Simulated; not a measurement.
## C$_{2}$H$_{4}$Cl$_{2}$Ge: molecular dynamics (part 2 of 2)

Continued. System: C$_{2}$H$_{4}$Cl$_{2}$Ge, SMILES C=[CH][GeH]([Cl])[Cl]. Method: RKS revPBE/def2-SVP. The geometry comes from this level: PBE0-D4/def2-TZVP.

Geometry of the input (Å):
```
C  1.6152  -0.0448  -0.0599
C  0.4668  -0.6997  0.0392
Ge -1.2317  0.1916  0.1767
Cl -2.4764  -0.4320  -1.4597
Cl -0.9169  2.3076  0.0019
H  2.5618  -0.5713  -0.1386
H  1.6579  1.0398  -0.0710
H  0.4489  -1.7867  0.0383
H  -2.0373  -0.0510  1.4560
```

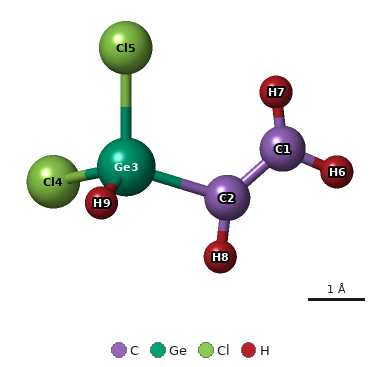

Figure 1. The geometry at step 20 of the log (ball-and-stick view, seen at a tilt; atoms are numbered from 1 in the order of the input).

Trajectory as extended XYZ, continued:
```
9
Properties=species:S:1:pos:R:3:forces:R:3 step=9 time_fs=9.0 energy=-83677.89833 temperature=378.6
C     1.6149   -0.0768   -0.0521   -1.8806  -1.3412   0.4798
C     0.4126   -0.7097    0.0960    3.2067  -0.6311  -0.2750
Ge   -1.2274    0.1968    0.1762   -1.4252  -0.3100   1.4874
Cl   -2.4732   -0.3981   -1.4888   -0.2887  -0.1206  -0.2207
Cl   -0.9173    2.3215    0.0253    0.1049   0.5102  -0.0375
H     2.5811   -0.5296   -0.0146    0.9713  -1.0550  -0.0445
H     1.6617    0.9534   -0.1009    0.0626   3.0061  -0.3496
H     0.6240   -1.7884    0.2064   -1.0907  -0.2926   0.0406
H    -1.9804   -0.0964    1.5999    0.3397   0.2343  -1.0804
9
Properties=species:S:1:pos:R:3:forces:R:3 step=10 time_fs=10.0 energy=-83678.00248 temperature=509.6
C     1.6161   -0.0782   -0.0470   -1.5566  -0.6312   0.3699
C     0.4193   -0.7139    0.1015    2.5267   0.3345  -0.3232
Ge   -1.2278    0.1965    0.1775   -1.4024  -0.3173   1.6679
Cl   -2.4746   -0.3920   -1.4924   -0.2653  -0.1166  -0.1766
Cl   -0.9154    2.3248    0.0280    0.0880   0.4571  -0.0305
H     2.5754   -0.5589   -0.0130    0.8118  -0.7962  -0.0417
H     1.6560    0.9742   -0.1212    0.0929   1.8693  -0.2703
H     0.5721   -1.7758    0.2161   -0.7404  -1.0772   0.1269
H    -1.9855   -0.1017    1.6292    0.4453   0.2775  -1.3225
9
Properties=species:S:1:pos:R:3:forces:R:3 step=11 time_fs=11.0 energy=-83678.09030 temperature=549.5
C     1.6168   -0.0809   -0.0429   -0.9528   0.6574   0.1433
C     0.4284   -0.7184    0.1064    1.7509   0.9366  -0.3301
Ge   -1.2283    0.1961    0.1790   -1.2888  -0.3083   1.7410
Cl   -2.4759   -0.3859   -1.4955   -0.2452  -0.1147  -0.1377
Cl   -0.9132    2.3279    0.0312    0.0684   0.4125  -0.0237
H     2.5722   -0.5935   -0.0144    0.5202  -0.4168  -0.0465
H     1.6503    1.0170   -0.1464    0.1089   0.0262  -0.0740
H     0.5131   -1.7742    0.2270   -0.4448  -1.4929   0.1765
H    -1.9841   -0.1067    1.6486    0.4833   0.3001  -1.4488
9
Properties=species:S:1:pos:R:3:forces:R:3 step=13 time_fs=13.0 energy=-83678.07498 temperature=510.0
C     1.6168   -0.0858   -0.0365    0.4782   1.7638  -0.2989
C     0.4486   -0.7257    0.1177    0.0202   0.0696  -0.1329
Ge   -1.2301    0.1946    0.1819   -0.8989  -0.1844   1.6211
Cl   -2.4771   -0.3751   -1.5002   -0.2261  -0.1230  -0.0959
Cl   -0.9071    2.3341    0.0374    0.0285   0.3289  -0.0131
H     2.5664   -0.6655   -0.0135   -0.0860   0.3996  -0.0757
H     1.6411    1.0888   -0.1997    0.1553  -2.1876   0.3337
H     0.3841   -1.8110    0.2504    0.1302  -0.3466   0.0521
H    -1.9684   -0.1088    1.6511    0.3986   0.2797  -1.3903
9
Properties=species:S:1:pos:R:3:forces:R:3 step=14 time_fs=14.0 energy=-83678.02765 temperature=493.6
C     1.6166   -0.0868   -0.0336    1.2153   1.6217  -0.4563
C     0.4576   -0.7274    0.1248   -0.9024  -0.7596  -0.0077
Ge   -1.2317    0.1935    0.1842   -0.6247  -0.0612   1.3707
Cl   -2.4761   -0.3705   -1.5022   -0.2238  -0.1314  -0.0882
Cl   -0.9035    2.3369    0.0401    0.0100   0.2884  -0.0079
H     2.5671   -0.6959   -0.0105   -0.3979   0.7679  -0.0953
H     1.6425    1.1000   -0.2262    0.1497  -2.5058   0.4834
H     0.3213   -1.8361    0.2607    0.5166   0.5526  -0.0424
H    -1.9552   -0.1049    1.6300    0.2571   0.2274  -1.1562
9
Properties=species:S:1:pos:R:3:forces:R:3 step=16 time_fs=16.0 energy=-83678.00354 temperature=471.6
C     1.6169   -0.0855   -0.0298    2.0658   0.3869  -0.5170
C     0.4732   -0.7322    0.1383   -2.4271  -1.5440   0.1077
Ge   -1.2357    0.1900    0.1897    0.1734   0.3272   0.3206
Cl   -2.4752   -0.3606   -1.5070   -0.2093  -0.1477  -0.0592
Cl   -0.8974    2.3433    0.0455   -0.0183   0.1763  -0.0005
H     2.5620   -0.7276   -0.0068   -0.5716   1.0573  -0.1073
H     1.6602    1.0538   -0.2635    0.0686  -1.7115   0.5188
H     0.2213   -1.8636    0.2769    1.2262   1.4587  -0.1220
H    -1.9175   -0.0818    1.5585   -0.3077  -0.0033  -0.1411
9
Properties=species:S:1:pos:R:3:forces:R:3 step=17 time_fs=17.0 energy=-83678.00100 temperature=485.0
C     1.6184   -0.0834   -0.0278    1.8506  -0.8266  -0.3157
C     0.4789   -0.7365    0.1455   -2.7849  -1.2439   0.0747
Ge   -1.2377    0.1879    0.1925    0.6595   0.5704  -0.4294
Cl   -2.4753   -0.3550   -1.5091   -0.2031  -0.1562  -0.0498
Cl   -0.8948    2.3463    0.0491   -0.0278   0.1158   0.0023
H     2.5496   -0.7264   -0.0028   -0.2895   0.9008  -0.1004
H     1.6691    1.0054   -0.2720    0.0560  -0.4817   0.3211
H     0.1860   -1.8531    0.2866    1.4387   1.2800  -0.0964
H    -1.9018   -0.0681    1.5187   -0.6996  -0.1586   0.5935
9
Properties=species:S:1:pos:R:3:forces:R:3 step=19 time_fs=19.0 energy=-83677.82509 temperature=292.5
C     1.6256   -0.0823   -0.0235    0.4580  -3.7346   0.4287
C     0.4804   -0.7463    0.1575   -2.2217   0.5377  -0.1758
Ge   -1.2411    0.1839    0.1979    1.4264   1.0250  -1.7133
Cl   -2.4745   -0.3417   -1.5133   -0.1995  -0.1727  -0.0317
Cl   -0.8904    2.3519    0.0576   -0.0391  -0.0016   0.0038
H     2.5314   -0.7054    0.0037    0.4989   0.2768  -0.0449
H     1.6883    0.9221   -0.2683    0.0912   2.6091  -0.3773
H     0.1555   -1.7990    0.3105    1.3625  -0.1309   0.0620
H    -1.8795   -0.0416    1.4696   -1.3767  -0.4089   1.8486
9
Properties=species:S:1:pos:R:3:forces:R:3 step=20 time_fs=20.0 energy=-83677.80836 temperature=268.4
C     1.6295   -0.0851   -0.0208   -0.2899  -3.8064   0.5183
C     0.4769   -0.7519    0.1621   -1.5235   1.7332  -0.3571
Ge   -1.2424    0.1821    0.2001    1.4412   1.1112  -1.7552
Cl   -2.4742   -0.3352   -1.5161   -0.1913  -0.1731  -0.0130
Cl   -0.8874    2.3548    0.0615   -0.0410  -0.0689   0.0023
H     2.5285   -0.6945    0.0086    0.8481  -0.0309  -0.0133
H     1.6972    0.9150   -0.2668    0.0545   2.7815  -0.4366
H     0.1629   -1.7736    0.3259    1.0906  -1.1338   0.1957
H    -1.8843   -0.0301    1.4716   -1.3887  -0.4128   1.8589
9
Properties=species:S:1:pos:R:3:forces:R:3 step=21 time_fs=21.0 energy=-83677.89164 temperature=308.8
C     1.6334   -0.0904   -0.0184   -0.7329  -2.6330   0.2955
C     0.4729   -0.7566    0.1667   -0.8608   2.7294  -0.5253
Ge   -1.2431    0.1804    0.2024    1.2151   1.1102  -1.3953
Cl   -2.4745   -0.3296   -1.5194   -0.1687  -0.1673   0.0209
Cl   -0.8842    2.3571    0.0655   -0.0421  -0.1300  -0.0005
H     2.5344   -0.6846    0.0112    1.0036  -0.2167   0.0120
H     1.7043    0.9343   -0.2671   -0.0510   1.6721  -0.1916
H     0.1763   -1.7565    0.3425    0.8141  -2.0130   0.3315
H    -1.8995   -0.0207    1.4892   -1.1773  -0.3517   1.4529
9
Properties=species:S:1:pos:R:3:forces:R:3 step=23 time_fs=23.0 energy=-83678.07386 temperature=502.0
C     1.6407   -0.1057   -0.0139   -0.6100   0.3019  -0.3105
C     0.4656   -0.7616    0.1744   -0.1558   2.5765  -0.4822
Ge   -1.2437    0.1776    0.2071    0.3799   0.9723  -0.0807
Cl   -2.4746   -0.3197   -1.5272   -0.0977  -0.1451   0.1095
Cl   -0.8777    2.3627    0.0716   -0.0483  -0.2701   0.0017
H     2.5699   -0.6760    0.0113    0.5535  -0.1224   0.0355
H     1.7250    1.0134   -0.2669   -0.3058  -1.3672   0.4339
H     0.2255   -1.7742    0.3807    0.6648  -1.7907   0.2716
H    -1.9565   -0.0125    1.5588   -0.3806  -0.1552   0.0212
9
Properties=species:S:1:pos:R:3:forces:R:3 step=24 time_fs=24.0 energy=-83678.08562 temperature=546.3
C     1.6443   -0.1123   -0.0129   -0.3596   0.9357  -0.4087
C     0.4605   -0.7608    0.1776    0.0687   1.1261  -0.1878
Ge   -1.2443    0.1758    0.2094   -0.0483   0.9014   0.5010
Cl   -2.4744   -0.3147   -1.5312   -0.0603  -0.1336   0.1498
Cl   -0.8747    2.3654    0.0741   -0.0537  -0.3469   0.0085
H     2.5940   -0.6764    0.0117    0.0699   0.0717   0.0335
H     1.7338    1.0441   -0.2635   -0.3707  -2.1562   0.5537
H     0.2611   -1.8184    0.4027    0.7518  -0.3284  -0.0364
H    -1.9919   -0.0154    1.5979    0.0022  -0.0697  -0.6137
9
Properties=species:S:1:pos:R:3:forces:R:3 step=26 time_fs=26.0 energy=-83677.91788 temperature=482.1
C     1.6495   -0.1229   -0.0127   -0.2163   1.1455  -0.3484
C     0.4477   -0.7578    0.1818    1.0763  -1.3924   0.3378
Ge   -1.2460    0.1739    0.2146   -0.6976   0.7772   1.1792
Cl   -2.4732   -0.3037   -1.5378    0.0019  -0.1119   0.2108
Cl   -0.8684    2.3702    0.0800   -0.0592  -0.4771   0.0264
H     2.6361   -0.6687    0.0104   -0.6795   0.2694   0.0392
H     1.7345    1.0502   -0.2477   -0.3540  -2.3793   0.5061
H     0.3582   -1.9186    0.4417    0.4100   2.1196  -0.5779
H    -2.0574   -0.0276    1.6576    0.5182   0.0489  -1.3732
9
Properties=species:S:1:pos:R:3:forces:R:3 step=27 time_fs=27.0 energy=-83677.86076 temperature=502.9
C     1.6511   -0.1281   -0.0133   -0.3857   0.8114  -0.1678
C     0.4416   -0.7569    0.1844    1.7341  -2.0557   0.4597
Ge   -1.2471    0.1735    0.2171   -0.8889   0.7349   1.3190
Cl   -2.4725   -0.2984   -1.5401    0.0250  -0.1025   0.2323
Cl   -0.8649    2.3728    0.0831   -0.0594  -0.5379   0.0344
H     2.6482   -0.6593    0.0136   -0.8071   0.2034   0.0382
H     1.7297    1.0207   -0.2287   -0.2928  -1.8090   0.3280
H     0.4199   -1.9508    0.4563    0.0277   2.6717  -0.7089
H    -2.0796   -0.0331    1.6729    0.6471   0.0835  -1.5348
9
Properties=species:S:1:pos:R:3:forces:R:3 step=29 time_fs=29.0 energy=-83677.88995 temperature=503.0
C     1.6535   -0.1378   -0.0173   -1.4649  -1.4159   0.4658
C     0.4333   -0.7612    0.1885    2.9043  -2.0706   0.4203
Ge   -1.2480    0.1727    0.2218   -0.9839   0.6960   1.2506
Cl   -2.4716   -0.2891   -1.5426    0.0623  -0.0862   0.2544
Cl   -0.8594    2.3801    0.0884   -0.0555  -0.6797   0.0535
H     2.6439   -0.6346    0.0166   -0.3299  -0.2775   0.0538
H     1.7084    0.9158   -0.1807   -0.0434   1.3470  -0.3391
H     0.5457   -1.9349    0.4662   -0.7739   2.3711  -0.6746
H    -2.1013   -0.0436    1.6586    0.6848   0.1159  -1.4848
9
Properties=species:S:1:pos:R:3:forces:R:3 step=30 time_fs=30.0 energy=-83677.88956 temperature=467.8
C     1.6533   -0.1435   -0.0195   -1.9148  -2.5935   0.7093
C     0.4333   -0.7666    0.1910    3.1072  -1.3858   0.2620
Ge   -1.2482    0.1720    0.2241   -0.8336   0.6843   1.0171
Cl   -2.4719   -0.2845   -1.5422    0.0776  -0.0820   0.2503
Cl   -0.8574    2.3840    0.0907   -0.0534  -0.7519   0.0647
H     2.6368   -0.6251    0.0176    0.0231  -0.5278   0.0648
H     1.6971    0.8752   -0.1616    0.0624   3.0708  -0.6315
H     0.5997   -1.8912    0.4649   -1.0464   1.4809  -0.4918
H    -2.1014   -0.0474    1.6261    0.5779   0.1050  -1.2450
```

Summary:

```csv
quantity,value
outcome,finished
mean temperature over the second half,446 K
trajectory,"30 steps, 30 fs"
ensemble,nvt_langevin
temperature in the input,700 K
time step,1 fs
potential energy (last step),−83677.8896 eV
SCF solution under orbital rotations (last step),stable
largest force (length of the vector) (last step),3.412 eV/Å
dipole moment (last step),2.81 D
wall time,34 s (CPU time 2.1 min)
peak memory,0.47 GiB
```

Remarks:

So short a trajectory is not equilibrated. The logged temperature at the start can lie below the typed one, since it is counted over all degrees of freedom. The mean temperature stays far from the 700 K of the thermostat over the second half: the run isn't equilibrated.

Hardware used: 4 threads of Arm Neoverse V2. The host was shared with other jobs. The program was a development build.
